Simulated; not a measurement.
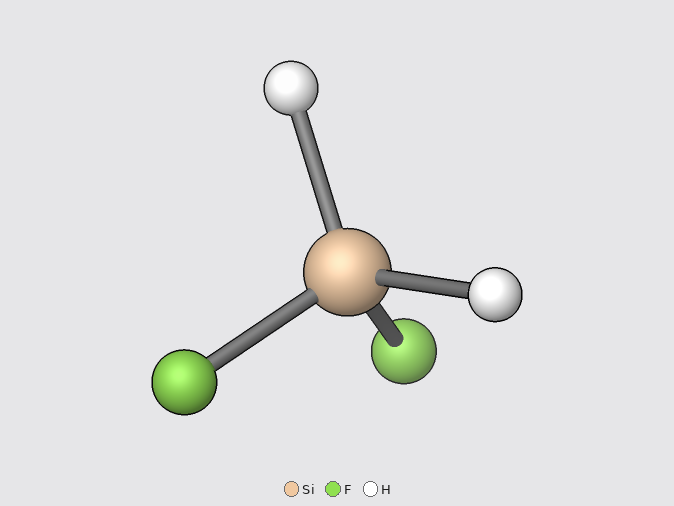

Rendered structure (ball-and-stick style).

The computed structure is the end point of a PBE0-D4/def2-TZVP optimisation.

Question: Give the formula.

Answer: F₂H₂Si, 5 atoms: 2 fluorine, 2 hydrogen and 1 silicon.

Question: Give the symmetry (Schoenflies symbol).

Answer: C2v.

Question: How many sets of symmetry-equivalent atoms are there?

Answer: 3: 1 Si, 2 F, 2 H.

More results for the same structure follow; atom numbers are the same in all pictures, views and colours differ.

### Shape

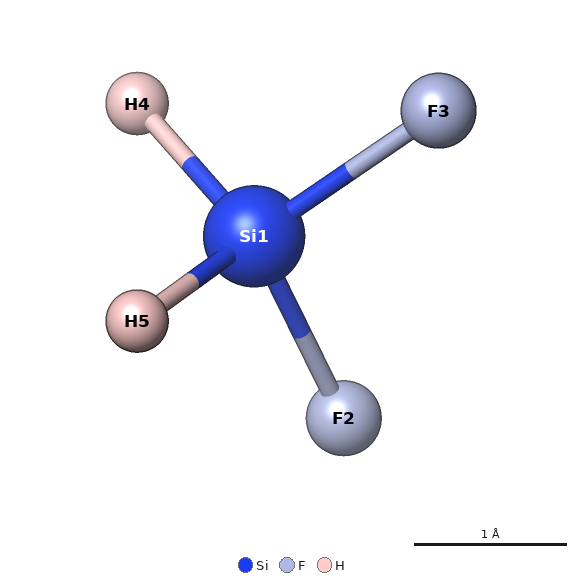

Numbered structure.

Question: What is the geometry at Si1?

Answer: Si1 has 4 neighbours (F2 at 1.59, F3 at 1.59, H4 at 1.47, H5 at 1.47 Å); the arrangement is tetrahedral.

### Dipole moment

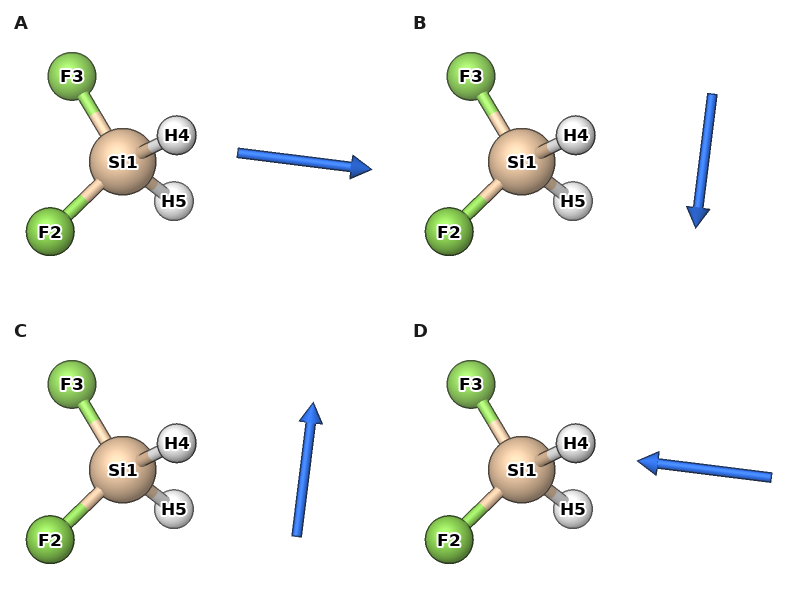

The same molecule four times, each with an arrow. Properties computed with RKS PBE0-D4/def2-TZVP.

Question: Which arrow points along the dipole moment, from the negative to the positive end?

Answer: A. The dipole moment is 1.47 D; it points from the side of F2, F3 to the side of H4, H5 (the outermost atoms at the two ends).

### Electronic properties

Method: RKS PBE0-D4/def2-TZVPP.

Question: Estimate the HOMO–LUMO gap.

Answer: 10.19 eV.

Question: Estimate the HOMO energy (Kohn–Sham orbital).

Answer: −9.88 eV.

### Charges

The questions are on Mulliken charges. Method: RKS PBE0-D4/def2-TZVP.

List the Mulliken charges.

```json
{"atom": "Si1", "value (e)": "0.66"}
{"atom": "F2", "value (e)": "−0.30"}
{"atom": "F3", "value (e)": "−0.30"}
{"atom": "H4", "value (e)": "−0.03"}
{"atom": "H5", "value (e)": "−0.03"}
```

Mulliken values depend strongly on the basis set and can even reverse the polarity of a bond.

Wall time of the runs with 5 atoms in the input: PBE0-D4/def2-TZVPP, 0.6 s; PBE0-D4/def2-TZVP relaxation, 3 s; PBE0-D4/def2-TZVP vibrational analysis, 8 s. They ran on 4 threads of Arm Neoverse V2. Launch command: `dft run in.yaml --threads 4 --pin off --events-out ev --progress --plain --max-ram 9574MiB`. This isn't a like-for-like benchmark. The hosts were shared, so the times are rough. The program was a development build.
